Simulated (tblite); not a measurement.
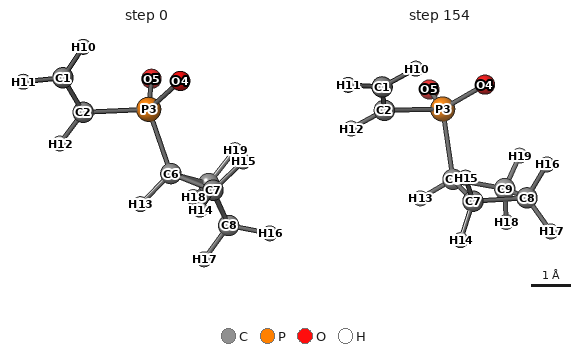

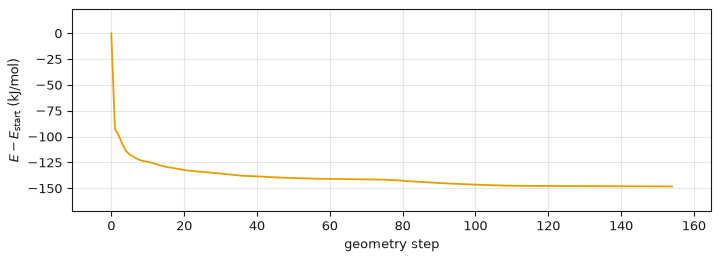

First and last geometry of a relaxation of C6H10O2P (charge −1), with the history of the run. The picture is a ball-and-stick view, seen from a free direction.

Method: GFN2-xTB geometry optimisation, gas phase in tblite. 

### What do the curves and the structures tell?

It converged. The atom that moves furthest after the best rigid fit is H16 (2.07 Å). By element the largest moves are H 2.07 Å, C 0.92 Å, O 0.91 Å, P 0.56 Å. Some distances before and after: P3–O5 1.690 → 1.492 Å, P3–C6 1.797 → 1.872 Å, C2–P3 1.779 → 1.847 Å, C6–H13 1.135 → 1.092 Å. Among the angles between lasting bonds that change: C2–P3–C6 107.4° → 97.5°, C9–C6–H13 106.9° → 116.7°, P3–C6–C9 117.2° → 108.0°. Among other motions, torsion angles change about P3–C6 by about 45°, C2–P3 by about 25°. Over 154 geometry steps the energy falls by 148.2 kJ/mol.

Timing: the GFN2-xTB geometry optimisation behind this (19 atoms in its input) took 1.2 s (wall time) on one thread of Arm Neoverse V1, with a peak memory of 0.18 GiB. The host was shared with other jobs.
